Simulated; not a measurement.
## Single-point calculation, with input and output: Li2ICl

System: Li2ICl (4 atoms in the cell).
Method: DFT, HSE06, plane waves, PAW, no spin polarisation (unnamed code).

The structure was built on a prototype by a generator; it need not be a known phase. The geometry comes from this level: r2SCAN. Figures and captions count atoms from 1; the log counts them from 0 in places.

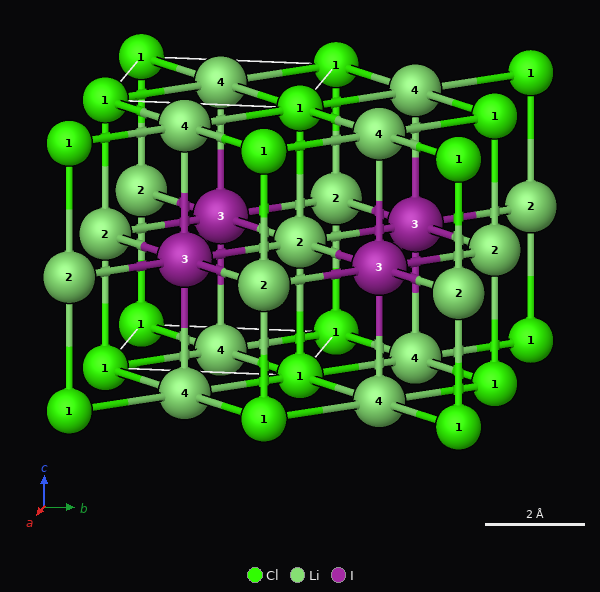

**Figure 1.** The input geometry (ball-and-stick view of the cell of the calculation, repeated 2 × 2 × 1, seen slightly off an axis; atoms are numbered from 1 in the order of the input). Near neighbours in the crystal (not all of them lie inside the picture): Cl has 6 Li at 2.79 to 2.84 Å; Li has 2 Cl at 2.79 Å and 4 I at 2.84 Å; I has 6 Li at 2.79 to 2.84 Å; Li has 4 Cl at 2.84 Å and 2 I at 2.79 Å.

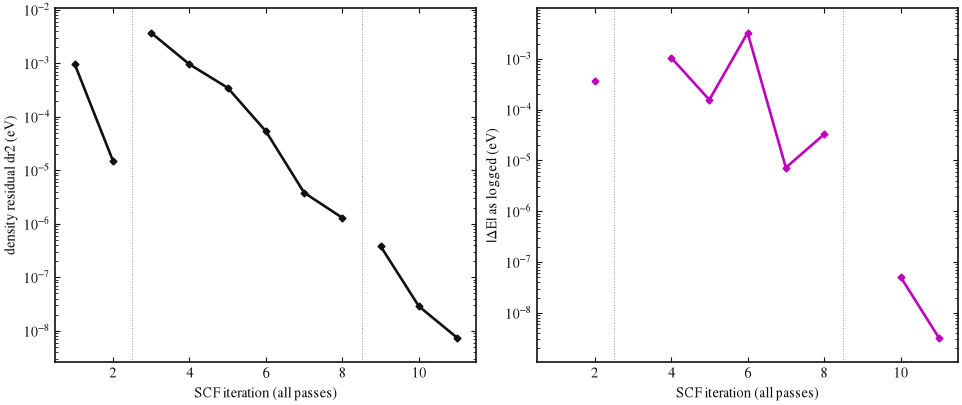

**Figure 2.** Convergence of the self-consistent field: density residual dr2 and size of the energy change against the SCF iteration. The run starts with a semilocal functional; after that each stretch between dotted lines is one SCF of the hybrid functional between two exact rebuilds of the exchange operator by the outer loop. Early passes are stopped at a loose threshold. The passes take 2, 6 and 3 iterations.

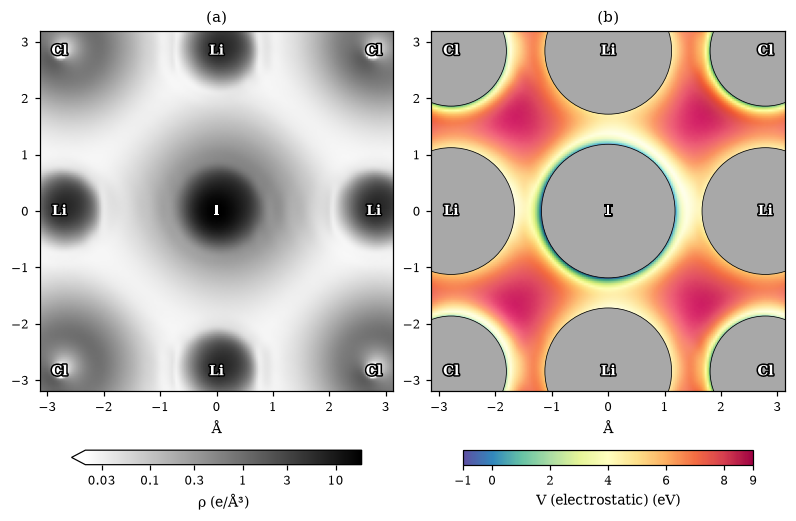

**Figure 3.** (a) valence pseudo-density; (b) electrostatic potential energy of an electron on the (11̄0) plane of the conventional cell. Grey discs, where drawn, cover atomic cores. Atoms in the plane: Cl, Li and I. Li–Cl (2.79 Å): ρ is about 0.14 e/Å³ halfway, with its minimum of 0.05 e/Å³ about 1.0 Å from Li. Li–I (2.79 Å): the density is about 0.26 e/Å³ at the midpoint. Li–I (2.84 Å): the density is about 0.23 e/Å³ at the midpoint. Li–Cl (2.84 Å): ρ at the midpoint is about 0.13 e/Å³. Away from the nuclei the density in this plane falls to 0.03 e/Å³ at its lowest. Outside the cores the potential energy rises away from the atoms and is highest about 1.6 Å from the nearest atoms; outside the discs it spans about 9 eV, and its zero is arbitrary. In a PAW calculation such maps are meaningful between the atoms, not at the nuclei.

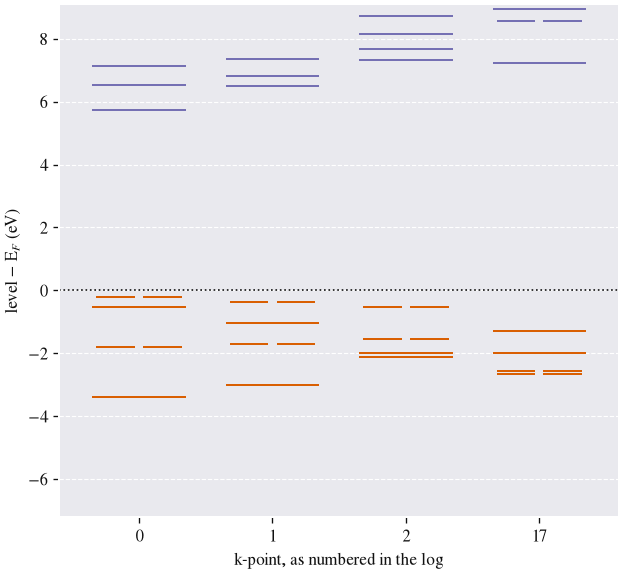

**Figure 4.** Kohn–Sham levels near the Fermi level (dotted) at the few k-points that the log prints; levels within 0.02 eV of each other stand side by side. Among these points the highest filled and lowest empty levels are 5.94 eV apart; the gap on the full mesh, 5.64 eV, has an edge at a point that isn't printed.

The input that produced these results follows, with the program's output.

### Input
```yaml
crystal:
  lattice:
    - [4.0194867747, 0.0, 0.0]
    - [0.0, 4.0194867747, 0.0]
    - [0.0, 0.0, 5.5745161137]
  atoms:
    - { symbol: Cl, position: [0.0, 0.0, 0.0] }
    - { symbol: Li, position: [0.0, 0.0, 0.5] }
    - { symbol: I, position: [0.5, 0.5, 0.5] }
    - { symbol: Li, position: [0.5, 0.5, 0.0] }
kpoints:
  mp_grid: { grid: [4, 4, 4] }
  band_path:
    path:
      - [0.0, 0.0, 0.0]
      - [0.0, 0.5, 0.0]
      - [0.5, 0.5, 0.0]
      - [0.0, 0.0, 0.5]
      - [0.0, 0.5, 0.5]
      - [0.5, 0.5, 0.5]
    npoints: 1
hamiltonian:
  xc: hse06
scf:
  occupations: { method: fixed }
  n_extra_bands: 5
output:
  forces: true
  stress: true
  eigenvalues: true
  write_density: true
  write_potential: true
  elf: true
  volumetric_format: npy
```

Launch command:
```bash
dft run input.yaml --threads 4 --pin off --max-ram 3686MiB --backend cpu --events-out ev --progress --plain --runs-dir out
```

### The program's output
```
Warning: output.stress: scf.convergence.dr2_threshold = 1e-7 eV (the SCF's general default) is looser than the 4e-10 eV advised for a printed stress (1e-10 eV for each atom of the cell: 4). What an SCF threshold leaves in a stress goes as its square root, and in the free energy as the threshold itself, and one threshold admits the most on a small cell: of the crystals measured, under no hybrid functional and no lock of the moments, on runs that ended without the residual-converged pass, on stresses that held no estimate of that error, the worst erred by over 100 MPa in a component at 1e-7 eV an atom and by under 5 at 1e-10. Set scf.convergence.dr2_threshold to 4e-10 eV or tighter. The threshold is an SCF's pass mark: one that does not reach it within its budget of iterations ends unconverged, or closes short of it on a stop that the run arms, and scf.convergence.dr2_threshold's page says what that costs each kind of run
Warning: output.stress: scf.exx.energy_threshold = 1e-6 eV is looser than the 4e-8 eV advised for a stress under a hybrid functional (1e-8 eV for each atom of the cell: 4). Every SCF of the exchange loop can meet its threshold on dr2 while the loop round them stops early: no threshold on dr2 bounds what that leaves in the stress. Set scf.exx.energy_threshold to 4e-8 eV or tighter. The threshold is the loop's pass mark: a loop that does not reach it within its budget of cycles ends unconverged, and scf.exx.energy_threshold's page has the law
scf.n_extra_bands = 5 over 15 filled bands (N_el = 30.0): the run solves 20 bands
Engine: dft, aarch64-unknown-linux-gnu
Pseudopotentials: kind: paw
Pseudopotential: Cl, paw, valence charge 7, recommended cutoff 420 eV (normal), Cl.paw
Pseudopotential: Li, paw, valence charge 3, recommended cutoff 420 eV (normal), Li.paw
Pseudopotential: I, paw, valence charge 17, recommended cutoff 420 eV (normal), I.paw
Functional definition: HSE06
  parameter a = 0.25
  parameter omega = 0.11/bohr
  exchange = pbe_x - a*pbe_x_sr(omega) + a*exact_x_sr(omega)
  correlation = pbe_c
davidson cushion auto → on  (no smearing: the cushion is to keep the highest requested band from converging to the state above it; pin scf.eigensolver.cushion to override)
Crystal: 4 atoms, lattice volume = 90.063 Å³
Basis set: ecut = 420 eV, 1771 PW (Γ), exchange–correlation on 54×54×80 points (8 copies of the dense FFT grid, shifted against one another)
Bands: 20, of which v1, the nominal top of the filled ones, is band 15 counted from 1 (14 counted from 0)
Symmetry: 16 space group operations
Space group: P4/mmm (ITA 123), of the structure as read, at distance tolerance 4.5e-5 Å
k-points: 18 of 64
Non-local potential: Cl, projectors of the file, l = 0: 2, l = 1: 2, l = 2: 2
Non-local potential: Li, projectors of the file, l = 0: 3, l = 1: 2, l = 2: 1
Non-local potential: I, projectors of the file, l = 0: 2, l = 1: 2, l = 2: 2, l = 3: 2
PAW form: soft (Blöchl's): semilocal exchange-correlation on the pseudo side does not see the compensation charge
PAW frozen core: Cl, regenerated for the run's functional, and the local potential with it (the file was generated under x = pbe(κ = 0.804, μ = 0.2195149727645171), c = pbe(β = 0.06672455060314922))
PAW frozen core: I, regenerated for the run's functional, and the local potential with it (the file was generated under x = pbe(κ = 0.804, μ = 0.2195149727645171), c = pbe(β = 0.06672455060314922))
PAW one-centre angular grid: Cl, 110 points (default); XC on 64 Gauss nodes
PAW one-centre angular grid: Li, 110 points (default); XC on 96 Gauss nodes
PAW one-centre angular grid: I, 590 points (default); XC on 96 Gauss nodes
Initial density: superposition of atomic densities (neutral atoms: chi_scale 0, normalization atom), corrected by the library's trained network
Initial wavefunctions: pseudopotential atomic-orbital guess
Functional: x = pbe(κ = 0.804, μ = 0.2195149727645171), c = pbe(β = 0.06672455060314922), warm-up for x = pbe(κ = 0.804, μ = 0.2195149727645171) + 0.25 (exact − pbe) at short range (hse, ω = 0.20786987370883472 Å⁻¹), c = pbe(β = 0.06672455060314922); HSE06 as pw.x's `hse` composes it (authors' and Libxc's form: `xc: wpbeh`)
SCF iter   1: F=—  HF=-9007.522961 eV  |F-HF|=—  |Δ(HF+E_count)|=         —  Δρ=8.07e-4  dr2=9.74e-4  ethr=1.77e-3  ⟨swp⟩=2.4  Hψ=2547  notcnv=1
preconditioner: auto → none  [insulator: Δε(μ)=4.614 eV  Ē_g=11.274 eV  n_scr=20 (ndim 8)  ℏωp=15.7 eV  f_vac=0.000]
iter 2 solved again at ethr=5.08e-8 eV; its pass at ethr=3.25e-6 eV (dr2=1.52e-5 eV) is discarded
SCF iter   2: F=-9007.522568 eV  HF=-9007.522588 eV  |F-HF|=1.96e-5  |Δ(HF+E_count)|=   3.73e-4  Δρ=1.51e-4  dr2=1.52e-5  ethr=5.08e-8  ⟨swp⟩=3.5  Hψ=2101  notcnv=0  defer=2
SCF 1 stopped early in 2 iterations: F = -9007.522568 eV  dr2 = 1.52e-5
  greatest PAW one-centre occupation: 1.000 electrons in one spin orbital (limit 2), on the Li atom at site 3 (counted from 0), in its partial waves of l = 0
Initial density: handed on by an earlier stage of this run
Initial wavefunctions: those handed on with the density
Functional: x = pbe(κ = 0.804, μ = 0.2195149727645171) + 0.25 (exact − pbe) at short range (hse, ω = 0.20786987370883472 Å⁻¹), c = pbe(β = 0.06672455060314922); HSE06 as pw.x's `hse` composes it (authors' and Libxc's form: `xc: wpbeh`)
Exchange kernel: α = 0.2500, screened, ω = 0.2079 Å⁻¹, Wigner–Seitz truncation, v(0) = 1038.9602 eV·Å³, q-mesh 4×4×4, nearest image of the exchange supercell L = 16.08 Å, pair-density grid 18×18×24, without the augmentation charges, whose exchange is taken in its separable form by FFT convolution over the k-point mesh (sized by the pseudopotential files, 27×27×40 at the most), smooth part of the exact exchange by density-matrix convolution
Frozen-core exchange: fock
SCF iter   1: F=—  HF=-9013.268946 eV  |F-HF|=—  |Δ(HF+E_count)|=         —  Δρ=2.24e-3  dr2=3.70e-3  ethr=5.06e-7  ⟨swp⟩=7.6  Hψ=1843  notcnv=0
preconditioner: auto → none  [insulator: Δε(μ)=5.602 eV  Ē_g=12.860 eV  n_scr=20 (ndim 8)  ℏωp=15.7 eV  f_vac=0.000]
SCF iter   2: F=—  HF=-9013.267882 eV  |F-HF|=—  |Δ(HF+E_count)|=   1.06e-3  Δρ=1.07e-3  dr2=9.57e-4  ethr=5.06e-7  ⟨swp⟩=4.0  Hψ=1139  notcnv=0
SCF iter   3: F=—  HF=-9013.267726 eV  |F-HF|=—  |Δ(HF+E_count)|=   1.56e-4  Δρ=2.03e-4  dr2=3.48e-4  ethr=5.06e-7  ⟨swp⟩=3.0  Hψ=1062  notcnv=0
SCF iter   4: F=—  HF=-9013.270977 eV  |F-HF|=—  |Δ(HF+E_count)|=   3.25e-3  Δρ=2.19e-4  dr2=5.36e-5  ethr=2.06e-7  ⟨swp⟩=4.1  Hψ=1313  notcnv=0  defer=1
SCF iter   5: F=—  HF=-9013.270970 eV  |F-HF|=—  |Δ(HF+E_count)|=   7.21e-6  Δρ=5.50e-5  dr2=3.81e-6  ethr=1.68e-7  ⟨swp⟩=3.0  Hψ=934  notcnv=0
SCF iter   6: F=-9013.271001 eV  HF=-9013.271002 eV  |F-HF|=1.30e-6  |Δ(HF+E_count)|=   3.27e-5  Δρ=3.53e-5  dr2=1.29e-6  ethr=3.62e-9  ⟨swp⟩=4.5  Hψ=1315  notcnv=0  defer=1
SCF 2 stopped early in 6 iterations: F = -9013.271001 eV  dr2 = 1.29e-6
  greatest PAW one-centre occupation: 0.999 electrons in one spin orbital (limit 2), on the Li atom at site 3 (counted from 0), in its partial waves of l = 0
hybrid outer 1: dexx = +3.603e-3 eV, tail = 1.23e-5 eV
Exchange kernel: α = 0.2500, screened, ω = 0.2079 Å⁻¹, Wigner–Seitz truncation, v(0) = 1038.9602 eV·Å³, q-mesh 4×4×4, nearest image of the exchange supercell L = 16.08 Å, pair-density grid 18×18×24, without the augmentation charges, whose exchange is taken in its separable form by FFT convolution over the k-point mesh (sized by the pseudopotential files, 27×27×40 at the most), smooth part of the exact exchange by density-matrix convolution
Frozen-core exchange: fock
SCF iter   1: F=—  HF=-9013.270977 eV  |F-HF|=—  |Δ(HF+E_count)|=         —  Δρ=1.61e-5  dr2=3.80e-7  ethr=2.05e-7  ⟨swp⟩=2.7  Hψ=809  notcnv=0
preconditioner: auto → none  [insulator: Δε(μ)=5.640 eV  Ē_g=12.852 eV  n_scr=20 (ndim 8)  ℏωp=15.7 eV  f_vac=0.000]
SCF iter   2: F=—  HF=-9013.270977 eV  |F-HF|=—  |Δ(HF+E_count)|=   5.10e-8  Δρ=8.55e-6  dr2=2.87e-8  ethr=1.00e-9  ⟨swp⟩=4.2  Hψ=1320  notcnv=0
SCF iter   3: F=-9013.270977 eV  HF=-9013.270977 eV  |F-HF|=8.55e-10  |Δ(HF+E_count)|=   3.24e-9  Δρ=2.01e-6  dr2=7.41e-9  ethr=7.63e-11  ⟨swp⟩=3.0  Hψ=1046  notcnv=0
SCF 3 converged in 3 iterations: F = -9013.270977 eV  dr2 = 7.41e-9
  Residual-converged pass: ⟨swp⟩=2.9  Hψ=730  notcnv=0  max |occ|·‖R‖ = 2.4e-6 eV (tolerance 2.4e-6 eV)  dr2=7.41e-9  dr2_onsite=6.21e-10  max |Δocc| = 0.0e0
hybrid outer 2: dexx = +5.550e-8 eV, tail = 1.79e-8 eV, Δε = 4.92e-3 eV (about 3.01e-4 eV left of the loop's levels)
NSCF: frozen V_eff on 6 k-points
hybrid SCF converged: 2 outer / 9 inner (+2 warm-up), last move |dexx| = 5.55e-8 eV, tail = 1.79e-8 eV
Stability not checked: this state was not tested for a lower state beside it, because the functional holds exact exchange (a hybrid, or Hartree-Fock), whose exchange loop this test does not read (fock_operator; see scf.lower_state_search)
Free energy (F): -9013.270977 eV
Frozen-core exchange: fock
Harris-Foulkes:  -9013.270977 eV  (|F-HF|=8.55e-10)
Internal energy: -9013.270977 eV  (E = F + TS)
E sigma→0 (E₀):  -9013.270977 eV
Fermi energy:    2.515973 eV
--- Per-component energies (eV) ---
  E_band       = -648.952309
  E_kinetic    = 393.304964
  E_local      = -2593.170500  (includes V_loc(G=0)·N_el)
  E_nonlocal   = -128.580655
  E_hartree    = 1231.696107
  E_xc         = -207.651263
  E_vxc        = -223.821409  (∫ρ·V_xc dr)
  E_exx        = -88.424683  (= α·E_x^exact, valence–valence)
  E_paw        = -5485.485521  (= ΣΔE_a)
  E_vpaw       = -383.229997  (= ΣTr[D̂ρ^β])
  E_aug_tail   = 0.000097  (compensation charges beyond the density's cutoff)
  E_ewald      = -2134.490852
  E_core_change = -0.468671  (= ΣΔE_core)
  E_smearing   = -0.000000  (= −TS)
  E_closure    = -0.000001  (closes the sum)
  Σ components = -9013.270977   (vs F -9013.270977, Δ=0.00e0)
--- Forces (eV/Å), atoms counted from 1 ---
  atom   1  Cl    -0.00000000    -0.00000000     0.00000000
  atom   2  Li    -0.00000000     0.00000000     0.00000000
  atom   3  I      0.00000000     0.00000000     0.00000000
  atom   4  Li     0.00000000     0.00000000     0.00000000
  max |Σ_I F_I| component: 1.26e-29 eV/Å
--- Stress (GPa, compression-positive) ---
       -0.078752       0.000000       0.000000
        0.000000      -0.078752       0.000000
        0.000000       0.000000      -0.213929
  P = ⅓ Tr σ = -0.1238 GPa (-1.238 kbar)
--- Band table (eV; the first three rows and the last of 18) ---
  k-point 0: bands = ["-45.5061", "-45.4396", "-43.2344", "-43.2286", "-43.2255", "-43.2255", "-43.2235", "-12.2774", "-9.8703", "-0.8629", "0.7216", "0.7216", "1.9779", "2.2986", "2.2986", "8.2411", "9.0557", "9.6455", "13.2271", "13.2271"]
  k-point 1: bands = ["-45.5061", "-45.4396", "-43.2346", "-43.2286", "-43.2255", "-43.2255", "-43.2235", "-12.2585", "-9.9234", "-0.4832", "0.8247", "0.8247", "1.4874", "2.1490", "2.1490", "9.0278", "9.3451", "9.8661", "12.6137", "12.7133"]
  k-point 2: bands = ["-45.5060", "-45.4396", "-43.2347", "-43.2286", "-43.2255", "-43.2255", "-43.2235", "-12.2389", "-9.9765", "0.3974", "0.5160", "0.9555", "0.9555", "1.9726", "1.9726", "9.8251", "10.2035", "10.6638", "11.2504", "11.7256"]
  k-point 17: bands = ["-45.5055", "-45.4392", "-43.2343", "-43.2284", "-43.2256", "-43.2256", "-43.2214", "-12.0247", "-9.2957", "-0.1290", "-0.1290", "-0.0635", "-0.0635", "0.5275", "1.2143", "9.7538", "11.0683", "11.0683", "11.4742", "11.6598"]
```

### File rho_z.tsv
```
# z_ang	rho[e/angstrom^3]
# format = dft-planar-average/11
# lattice	4.019486775	0.000000000	0.000000000
# lattice	0.000000000	4.019486775	0.000000000
# lattice	0.000000000	0.000000000	5.574516114
# sites	4
# site	17	0.000000000	0.000000000	0.000000000
# site	3	0.000000000	0.000000000	2.787258057
# site	53	2.009743387	2.009743387	2.787258057
# site	3	2.009743387	2.009743387	0.000000000
0.000000	5.154517e-1
0.139363	4.828054e-1
0.278726	4.036071e-1
0.418089	3.150501e-1
0.557452	2.395038e-1
0.696815	1.787404e-1
0.836177	1.311207e-1
0.975540	9.818387e-2
1.114903	7.888383e-2
1.254266	7.116532e-2
1.393629	7.350973e-2
1.532992	8.525203e-2
1.672355	1.066362e-1
1.811718	1.380913e-1
1.951081	1.795871e-1
2.090444	2.376015e-1
2.229806	3.562119e-1
2.369169	5.819385e-1
2.508532	8.811663e-1
2.647895	1.142158e0
2.787258	1.246068e0
2.926621	1.142158e0
3.065984	8.811663e-1
3.205347	5.819385e-1
3.344710	3.562119e-1
3.484073	2.376015e-1
3.623435	1.795871e-1
3.762798	1.380913e-1
3.902161	1.066362e-1
4.041524	8.525203e-2
4.180887	7.350973e-2
4.320250	7.116532e-2
4.459613	7.888383e-2
4.598976	9.818387e-2
4.738339	1.311207e-1
4.877702	1.787404e-1
5.017065	2.395038e-1
5.156427	3.150501e-1
5.295790	4.036071e-1
5.435153	4.828054e-1
```

### Results in brief

```csv
quantity,value
outcome,converged
space group (tolerance 0.01 Å),P4/mmm (123)
electrons treated,30
free energy,−9013.2710 eV
Fermi energy,2.516 eV
gap on the k-point mesh,5.64 eV
pressure,−0.12 GPa
largest force (length of the vector),under 0.001 eV/Å
hardware,"4 threads of Arm Neoverse V2, 24 GiB of memory available, shared host"
wall time,27 s (CPU time 96 s)
peak memory,1.5 GiB
```

### Remarks

The program warns: the exchange loop's threshold is looser than advised for the stress; the SCF threshold is looser than advised for the printed stress.
